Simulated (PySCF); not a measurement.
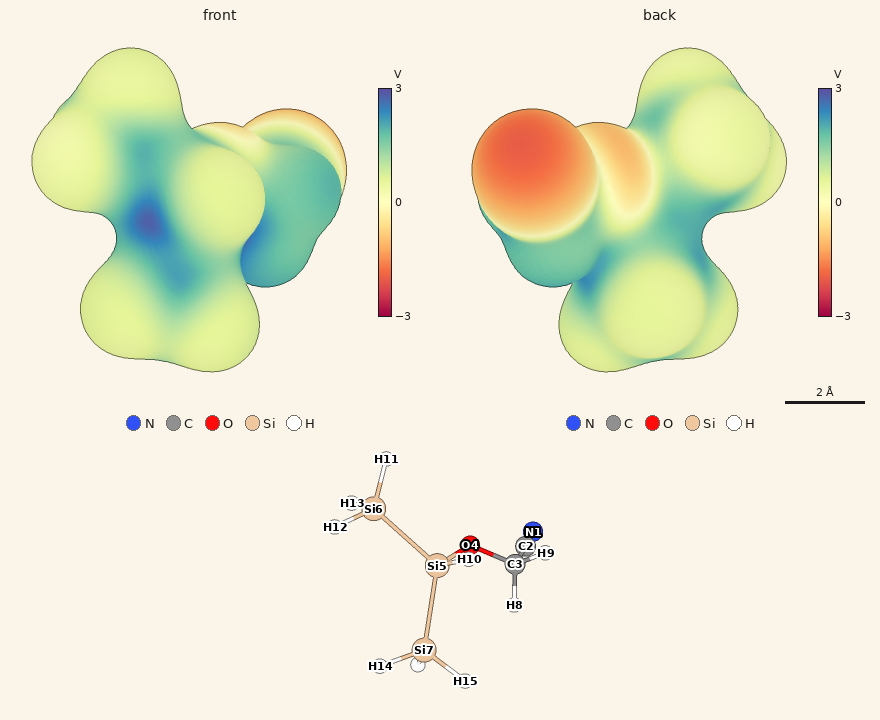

Figure. C$_{2}$H$_{9}$NOSi$_{3}$ (SMILES N#CCO[SiH]([SiH3])[SiH3]). The molecular electrostatic potential painted on the density surface at 0.004 e/bohr³, seen from the front and from behind; red is negative and blue positive. The bare structure is drawn below in the same view.

Geometry: GFN2-xTB.

Method: PBE0/pcSseg-1, SCF density, gas phase, non-relativistic (PySCF 2.14.0).

```xyz
16

N     3.5865   -1.2093    1.7271
C     2.9221   -0.6064    1.0202
C     2.0563    0.1363    0.1267
O     0.8696   -0.5596   -0.0803
Si   -0.5316    0.0411   -0.6987
Si   -1.7869   -1.8937   -0.6504
Si   -1.1336    1.9515    0.4866
H     1.8626    1.1252    0.5699
H     2.5825    0.2838   -0.8280
H    -0.2115    0.4802   -2.0833
H    -1.4416   -2.8901   -1.6686
H    -3.1768   -1.4998   -0.9125
H    -1.7757   -2.5892    0.6384
H    -2.5726    2.1998    0.3985
H    -0.4633    3.1792    0.0288
H    -0.7936    1.8600    1.9139
```

Which sites attract a positive test charge, and which a negative one?

Answer. A positive charge is drawn to the negative regions and a negative charge to the positive ones. The most negative region (about −1.9 V) lies over N1, the most positive (about +2.6 V) over Si5. N1 is a likely acceptor of a hydrogen bond.

Run time: the PBE0/pcSseg-1 NMR shielding run behind this (16 atoms in its input) took 57 s of wall time on one thread of Arm Neoverse V1, with a peak memory of 0.76 GiB. The host was shared with other jobs, which can slow a run.
